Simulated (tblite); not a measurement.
**Run report: C4H9NSi, geometry relaxation (part 1 of 4)**

- system: C4H9NSi, SMILES C=N[SiH]1CCC1
- method: GFN2-xTB geometry optimisation, gas phase (tblite 0.8.0)

It belongs to a series of runs on one base structure; here: H on Si replaced by N=CH2.

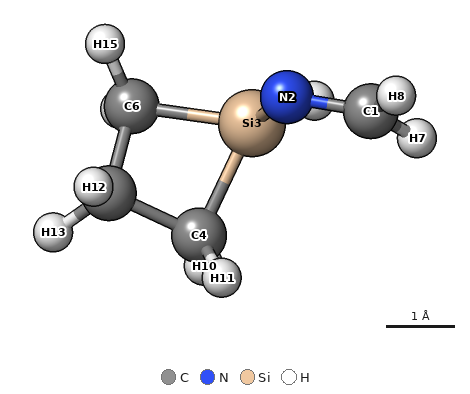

Figure 1. The structure as given in the input (ball-and-stick view, seen at a tilt; atoms are numbered from 1 in the order of the input).

**Results in brief**

```csv
quantity,value
outcome,converged
total energy,−483.0885 eV
hardware,"1 CPU thread, shared host"
wall time,0.78 s
peak memory,0.18 GiB
```

**Input file**
```
{"job": {"kind": "relax", "xc": "GFN2-xTB", "basis": "xTB"}, "charge": 0, "multiplicity": 1}
C      2.725100    -0.540200     0.137800
N      1.631000     0.002800     0.568100
Si     0.471900     0.474200    -0.628700
C     -0.847600    -0.802100    -0.846300
C     -1.650000    -0.147700     0.268100
C     -1.122400     1.220300    -0.043200
H      2.894000    -0.682700    -0.944800
H      3.486000    -0.849400     0.851000
H      1.009200     1.069500    -1.854900
H     -1.306500    -0.767500    -1.841600
H     -0.489700    -1.790700    -0.508600
H     -1.429500    -0.494600     1.288900
H     -2.746200    -0.287900     0.084800
H     -1.669200     1.699100    -0.870000
H     -0.960600     1.905000     0.812000
```

The first line tells a small driver script what to run in tblite; the rest is the geometry in Å.

Run as:
```bash
OMP_NUM_THREADS=1 python <driver script> task.json out
```

**The program's output**
```
step      E/eV     max force
  0    -482.25641    2.699
  1    -482.48082    2.295
  2    -482.57371    1.159
  3    -482.68733    1.146
  4    -482.78184    0.822
  5    -482.80631    0.394
  6    -482.83028    0.540
  7    -482.84944    0.703
  8    -482.86549    0.481
  9    -482.87534    0.226
 10    -482.88303    0.252
 11    -482.89135    0.353
 12    -482.90343    0.397
 13    -482.91513    0.245
 14    -482.92243    0.211
 15    -482.92864    0.193
 16    -482.93599    0.311
 17    -482.94425    0.341
 18    -482.95363    0.258
 19    -482.96247    0.203
 20    -482.97042    0.293
 21    -482.97795    0.271
 22    -482.98463    0.173
 23    -482.98968    0.184
 24    -482.99395    0.198
 25    -482.99845    0.174
 26    -483.00334    0.200
 27    -483.00788    0.153
 28    -483.01139    0.124
 29    -483.01401    0.165
 30    -483.01629    0.121
 31    -483.01891    0.150
 32    -483.02191    0.135
 33    -483.02482    0.113
 34    -483.02613    0.112
 35    -483.02818    0.107
 36    -483.03075    0.128
 37    -483.03370    0.192
 38    -483.03635    0.172
 39    -483.03838    0.129
 40    -483.03992    0.094
 41    -483.04148    0.097
 42    -483.04322    0.129
 43    -483.04493    0.123
 44    -483.04642    0.092
 45    -483.04752    0.111
 46    -483.04877    0.103
 47    -483.05012    0.136
 48    -483.05186    0.133
 49    -483.05349    0.099
 50    -483.05505    0.112
 51    -483.05630    0.114
 52    -483.05797    0.139
 53    -483.06016    0.142
 54    -483.06265    0.100
 55    -483.06406    0.084
 56    -483.06524    0.071
 57    -483.06605    0.068
 58    -483.06669    0.049
 59    -483.06721    0.052
 60    -483.06768    0.060
 61    -483.06809    0.050
 62    -483.06847    0.035
 63    -483.06878    0.036
 64    -483.06899    0.036
 65    -483.06915    0.028
 66    -483.06926    0.017
 67    -483.06933    0.015
 68    -483.06937    0.015
 69    -483.06941    0.016
 70    -483.06948    0.020
 71    -483.06958    0.023
 72    -483.06967    0.024
 73    -483.06972    0.026
 74    -483.06976    0.022
 75    -483.06979    0.016
 76    -483.06984    0.018
 77    -483.06991    0.019
 78    -483.06999    0.027
 79    -483.07006    0.026
 80    -483.07012    0.018
 81    -483.07019    0.020
 82    -483.07026    0.019
 83    -483.07034    0.021
 84    -483.07042    0.021
 85    -483.07049    0.024
 86    -483.07058    0.029
 87    -483.07070    0.033
 88    -483.07085    0.042
 89    -483.07101    0.043
 90    -483.07118    0.036
 91    -483.07135    0.040
 92    -483.07153    0.034
 93    -483.07173    0.035
 94    -483.07193    0.037
 95    -483.07213    0.040
 96    -483.07235    0.041
 97    -483.07260    0.040
 98    -483.07287    0.047
 99    -483.07296    0.069
100    -483.07319    0.060
101    -483.07346    0.031
102    -483.07359    0.027
103    -483.07390    0.031
104    -483.07414    0.045
105    -483.07456    0.094
106    -483.07550    0.087
107    -483.07644    0.216
108    -483.07766    0.266
109    -483.08019    0.137
110    -483.08060    0.139
111    -483.08181    0.055
112    -483.08228    0.142
113    -483.08322    0.106
114    -483.08404    0.098
115    -483.08541    0.063
116    -483.08588    0.075
117    -483.08649    0.080
118    -483.08690    0.056
119    -483.08730    0.054
120    -483.08747    0.040
121    -483.08763    0.045
122    -483.08775    0.044
123    -483.08786    0.021
124    -483.08791    0.020
125    -483.08798    0.026
126    -483.08804    0.023
127    -483.08811    0.020
128    -483.08817    0.030
129    -483.08824    0.032
130    -483.08831    0.030
131    -483.08836    0.020
132    -483.08841    0.017
133    -483.08846    0.016
134    -483.08850    0.015
135    -483.08852    0.010
136    -483.08853    0.007
```

**Trajectory as extended XYZ (Å, eV, eV/Å), 53 of the 137 frames kept, from step=0 to step=136**
```
15
Properties=species:S:1:pos:R:3:forces:R:3 step=0 energy=-482.25641
C     2.7251   -0.5402    0.1378   -1.7760   0.9150   0.5170
N     1.6310    0.0028    0.5681    2.1100  -0.9690  -1.0000
Si    0.4719    0.4742   -0.6287    1.1430   0.8520  -0.9020
C    -0.8476   -0.8021   -0.8463    0.4650  -2.4400   0.4950
C    -1.6500   -0.1477    0.2681   -1.8470  -0.3320  -0.6590
C    -1.1224    1.2203   -0.0432    0.1230   2.3160   1.3810
H     2.8940   -0.6827   -0.9448    0.3210  -0.0050   0.6250
H     3.4860   -0.8494    0.8510   -0.1920   0.0060  -0.1810
H     1.0092    1.0695   -1.8549    0.1960  -0.0280  -0.0550
H    -1.3065   -0.7675   -1.8416   -0.0460  -0.4250   0.6220
H    -0.4897   -1.7907   -0.5086   -0.5610  -0.1200  -0.8950
H    -1.4295   -0.4946    1.2889    0.1370   0.0790  -0.5760
H    -2.7462   -0.2879    0.0848    0.5860   0.2620   0.4130
H    -1.6692    1.6991   -0.8700    0.1920  -0.0330   0.6340
H    -0.9606    1.9050    0.8120   -0.8490  -0.0790  -0.4200
15
Properties=species:S:1:pos:R:3:forces:R:3 step=3 energy=-482.68733
C     2.7252   -0.5372    0.1373   -0.9630   0.5300   0.3240
N     1.6502    0.0018    0.5411    0.7150  -0.1850  -0.5440
Si    0.4872    0.5021   -0.6556   -0.1340  -0.0410  -0.0830
C    -0.8321   -0.8529   -0.8243    0.2090  -0.0160   0.1760
C    -1.6801   -0.1441    0.2411    0.1790   0.0930   0.0060
C    -1.1138    1.2639   -0.0112    0.1040  -0.0940   0.2370
H     2.9176   -0.6847   -0.9154    0.4320  -0.1020  -0.2180
H     3.4721   -0.8494    0.8403    0.1770  -0.1710   0.2770
H     1.0285    1.0743   -1.8715    0.2400   0.0920  -0.2760
H    -1.3055   -0.7991   -1.8035   -0.0300  -0.3930   0.1840
H    -0.5106   -1.8413   -0.5458   -0.2410  -0.5080  -0.2580
H    -1.4276   -0.4887    1.2498    0.0070   0.0290  -0.2320
H    -2.7486   -0.2749    0.0993   -0.1700   0.1910  -0.0050
H    -1.6595    1.7082   -0.8356   -0.0090   0.3470   0.1700
H    -1.0074    1.9302    0.8266   -0.5170   0.2260   0.2430
15
Properties=species:S:1:pos:R:3:forces:R:3 step=5 energy=-482.80631
C     2.7234   -0.5307    0.1386   -0.0790   0.1100   0.0120
N     1.6565    0.0151    0.5087    0.1180   0.1060  -0.1490
Si    0.4832    0.5150   -0.6753   -0.0100  -0.1040  -0.1290
C    -0.8141   -0.8746   -0.8042   -0.0310  -0.0820  -0.1120
C    -1.6802   -0.1340    0.2257    0.0130  -0.1010   0.1750
C    -1.1046    1.2753    0.0128   -0.0880   0.0620   0.0500
H     2.9586   -0.6916   -0.9072    0.3250  -0.0600  -0.2150
H     3.4677   -0.8574    0.8466    0.0050  -0.0850   0.2810
H     1.0551    1.0828   -1.8985    0.0240  -0.0160  -0.0270
H    -1.3057   -0.8431   -1.7686   -0.0580  -0.1830  -0.1910
H    -0.5364   -1.9071   -0.5809   -0.1830   0.1820   0.0580
H    -1.4263   -0.4843    1.2148    0.0430  -0.0970   0.3710
H    -2.7624   -0.2551    0.1063    0.1610   0.1840  -0.1470
H    -1.6525    1.7353   -0.8023   -0.0120   0.3000   0.0180
H    -1.0667    1.9623    0.8560   -0.2280  -0.2170   0.0050
15
Properties=species:S:1:pos:R:3:forces:R:3 step=8 energy=-482.86549
C     2.7345   -0.5233    0.1342    0.4280  -0.1560  -0.1550
N     1.6699    0.0379    0.4731   -0.0190   0.0280  -0.1170
Si    0.4756    0.5117   -0.7005   -0.0160   0.0740  -0.0060
C    -0.8183   -0.8860   -0.8093   -0.1830   0.0840  -0.0210
C    -1.6720   -0.1392    0.2385    0.0100   0.0520  -0.0790
C    -1.1101    1.2803    0.0221    0.0430  -0.0570  -0.0800
H     3.0199   -0.7005   -0.9172    0.1030   0.0400   0.3080
H     3.4556   -0.8677    0.8797   -0.2550   0.0950  -0.0600
H     1.0695    1.0840   -1.9153   -0.0790  -0.0390  -0.0040
H    -1.3144   -0.8873   -1.7760   -0.0890   0.0170  -0.0550
H    -0.5691   -1.9200   -0.5851    0.0420   0.0610   0.1790
H    -1.4230   -0.4928    1.2407   -0.0700   0.0410  -0.0800
H    -2.7501   -0.2234    0.0911    0.0300  -0.0200   0.0100
H    -1.6504    1.7845   -0.7807   -0.0220  -0.0500   0.0720
H    -1.1221    1.9497    0.8771    0.0760  -0.1700   0.0890
15
Properties=species:S:1:pos:R:3:forces:R:3 step=10 energy=-482.88303
C     2.7521   -0.5239    0.1275   -0.1260   0.1030   0.0640
N     1.6811    0.0429    0.4516    0.0790  -0.0850  -0.1500
Si    0.4730    0.5125   -0.7086    0.0140  -0.0060   0.0090
C    -0.8306   -0.8846   -0.8144    0.0300   0.0240  -0.0030
C    -1.6695   -0.1389    0.2402   -0.0630   0.0780  -0.1200
C    -1.1101    1.2788    0.0206    0.0510  -0.0080   0.0420
H     3.0482   -0.7016   -0.9072    0.1920  -0.0180  -0.0100
H     3.4390   -0.8665    0.8914    0.0040   0.0000   0.0930
H     1.0674    1.0815   -1.9202   -0.0800  -0.0030  -0.0730
H    -1.3238   -0.8990   -1.7853   -0.0800   0.0410   0.0660
H    -0.5771   -1.9136   -0.5724    0.0530   0.0410   0.1110
H    -1.4263   -0.4936    1.2478   -0.0680   0.0730  -0.2310
H    -2.7431   -0.2144    0.0855   -0.1270  -0.0540   0.0520
H    -1.6522    1.7978   -0.7715   -0.0330  -0.1050   0.0510
H    -1.1326    1.9306    0.8876    0.1540  -0.0800   0.0990
15
Properties=species:S:1:pos:R:3:forces:R:3 step=13 energy=-482.91513
C     2.7842   -0.5174    0.1201   -0.2030   0.0500   0.1270
N     1.6995    0.0458    0.3896   -0.0490  -0.0780   0.0620
Si    0.4686    0.5147   -0.7301   -0.0430  -0.0730  -0.1420
C    -0.8472   -0.8810   -0.8232    0.1170  -0.0430   0.0070
C    -1.6802   -0.1266    0.2196   -0.1320  -0.0800   0.0210
C    -1.1023    1.2780    0.0280   -0.0670   0.0480   0.0920
H     3.1438   -0.7068   -0.8874    0.1690   0.0050  -0.1480
H     3.4059   -0.8636    0.9317    0.1800  -0.0310   0.1470
H     1.0484    1.0773   -1.9472   -0.1040   0.0550  -0.1530
H    -1.3553   -0.9183   -1.7869    0.0490  -0.0250   0.0810
H    -0.5846   -1.8971   -0.5319    0.0170   0.0640  -0.0750
H    -1.4441   -0.4834    1.2196    0.0130  -0.0650   0.0450
H    -2.7555   -0.2042    0.0831   -0.1570   0.0250  -0.0650
H    -1.6601    1.8079   -0.7411    0.0080   0.0790  -0.0030
H    -1.1256    1.8826    0.9285    0.2040   0.0680   0.0040
15
Properties=species:S:1:pos:R:3:forces:R:3 step=16 energy=-482.93599
C     2.7934   -0.5163    0.1264    0.1960  -0.1130  -0.0370
N     1.6973    0.0362    0.3617   -0.0830  -0.0770  -0.0350
Si    0.4614    0.5105   -0.7554    0.0030   0.0470   0.0090
C    -0.8499   -0.8791   -0.8250   -0.1530   0.0190   0.0580
C    -1.7000   -0.1261    0.2099    0.0460   0.0120   0.0920
C    -1.1038    1.2779    0.0380    0.0280  -0.0600  -0.0700
H     3.2116   -0.7046   -0.8780   -0.0910   0.1130   0.2750
H     3.4034   -0.8606    0.9634   -0.0570   0.0820  -0.1060
H     1.0204    1.0816   -1.9824   -0.1240   0.0200  -0.0830
H    -1.3666   -0.9302   -1.7789    0.0470  -0.0680  -0.0700
H    -0.5816   -1.8835   -0.5168    0.0460  -0.0950  -0.0710
H    -1.4561   -0.4861    1.2059   -0.0760  -0.0980   0.1050
H    -2.7815   -0.1979    0.0738    0.0800   0.0350  -0.0760
H    -1.6633    1.8211   -0.7220    0.0310   0.1330   0.0880
H    -1.0892    1.8651    0.9517    0.1060   0.0500  -0.0790
15
Properties=species:S:1:pos:R:3:forces:R:3 step=18 energy=-482.95363
C     2.8033   -0.5204    0.1352    0.0400   0.0470  -0.0200
N     1.6900    0.0162    0.3392    0.0440  -0.1060  -0.1310
Si    0.4552    0.5073   -0.7780    0.0180   0.0230   0.0990
C    -0.8610   -0.8783   -0.8214   -0.0860  -0.0400   0.0050
C    -1.7152   -0.1284    0.2139    0.1460   0.1030  -0.0020
C    -1.1048    1.2746    0.0427    0.1610  -0.0050  -0.0560
H     3.2589   -0.6920   -0.8538   -0.1180   0.1020   0.2050
H     3.4052   -0.8524    0.9842   -0.1450   0.0720  -0.0910
H     0.9829    1.0886   -2.0217   -0.1310  -0.0390   0.0360
H    -1.3686   -0.9459   -1.7780   -0.0250  -0.0400  -0.0780
H    -0.5746   -1.8776   -0.5151    0.0160  -0.1260  -0.0180
H    -1.4720   -0.5004    1.2097   -0.1730  -0.0080  -0.0160
H    -2.7979   -0.1888    0.0567    0.2080   0.0220   0.0200
H    -1.6626    1.8472   -0.7006    0.0340   0.0220   0.1550
H    -1.0432    1.8583    0.9595    0.0100  -0.0280  -0.1070
15
Properties=species:S:1:pos:R:3:forces:R:3 step=21 energy=-482.97795
C     2.8297   -0.5154    0.1425   -0.2270   0.1410   0.0470
N     1.6887   -0.0165    0.2708    0.0090  -0.0110   0.0200
Si    0.4453    0.5007   -0.8125   -0.0100  -0.1440  -0.0600
C    -0.8830   -0.8864   -0.8229    0.1920  -0.0670  -0.0790
C    -1.7218   -0.1189    0.2105    0.0830  -0.0440  -0.0790
C    -1.0845    1.2730    0.0494    0.0800   0.0190   0.0520
H     3.3549   -0.6651   -0.7997    0.0190   0.0710  -0.1670
H     3.3776   -0.8343    1.0245   -0.0580  -0.0090   0.0910
H     0.9098    1.0911   -2.0804   -0.1020  -0.0550   0.0890
H    -1.3864   -0.9845   -1.7831   -0.0260   0.0170   0.0670
H    -0.5734   -1.8789   -0.5034   -0.0670  -0.0130  -0.0150
H    -1.5203   -0.5164    1.2062   -0.0620   0.0770  -0.0330
H    -2.7984   -0.1632    0.0332    0.0610   0.0820  -0.0040
H    -1.6585    1.8941   -0.6394    0.0540  -0.0610   0.0290
H    -0.9839    1.8289    0.9766    0.0530  -0.0050   0.0420
15
Properties=species:S:1:pos:R:3:forces:R:3 step=24 energy=-482.99395
C     2.8337   -0.5008    0.1502    0.1150  -0.0390  -0.0410
N     1.6765   -0.0434    0.2296   -0.1230   0.1000   0.1190
Si    0.4377    0.4792   -0.8421    0.0080   0.0060  -0.0450
C    -0.8799   -0.8997   -0.8307   -0.0670  -0.0190   0.0450
C    -1.7139   -0.1155    0.1985   -0.0390  -0.0290   0.0250
C    -1.0551    1.2703    0.0582    0.0050  -0.0550   0.0370
H     3.4137   -0.6277   -0.7699   -0.0660   0.1130  -0.0360
H     3.3454   -0.8174    1.0573   -0.0590  -0.0090   0.0250
H     0.8360    1.0857   -2.1133    0.0160  -0.0060  -0.0680
H    -1.4007   -1.0077   -1.7789   -0.0080   0.0010   0.0100
H    -0.5762   -1.8874   -0.4989   -0.0350  -0.0610   0.0050
H    -1.5662   -0.5191    1.1986    0.1190   0.0210   0.0290
H    -2.7881   -0.1342    0.0127   -0.0140   0.0910  -0.1300
H    -1.6452    1.9170   -0.5899    0.0840  -0.0430  -0.0700
H    -0.9220    1.8087    0.9910    0.0630  -0.0710   0.0950
15
Properties=species:S:1:pos:R:3:forces:R:3 step=26 energy=-483.00334
C     2.8245   -0.4918    0.1545    0.0700  -0.0150  -0.0090
N     1.6603   -0.0494    0.2395    0.0060   0.0540   0.0470
Si    0.4369    0.4651   -0.8520    0.0230   0.0990   0.0760
C    -0.8751   -0.9092   -0.8306   -0.1820  -0.0190   0.0810
C    -1.7072   -0.1199    0.1980   -0.0540   0.0890   0.0460
C    -1.0398    1.2637    0.0639    0.0440  -0.0250  -0.0200
H     3.4037   -0.5963   -0.7715   -0.0730   0.1020   0.0720
H     3.3321   -0.8118    1.0645   -0.0350  -0.0090  -0.0660
H     0.8072    1.0809   -2.1215    0.0810   0.0030  -0.1500
H    -1.4011   -1.0088   -1.7748   -0.0360  -0.0220  -0.0460
H    -0.5796   -1.9004   -0.5054   -0.0150  -0.0710   0.0370
H    -1.5725   -0.5169    1.2026    0.0840  -0.0260  -0.0130
H    -2.7784   -0.1148   -0.0069   -0.0010   0.0160  -0.0660
H    -1.6276    1.9141   -0.5839    0.0830  -0.0360  -0.0160
H    -0.8877    1.8035    0.9958    0.0060  -0.1400   0.0270
```

Hardware: one thread of Arm Neoverse V1. The machine was shared with other jobs.
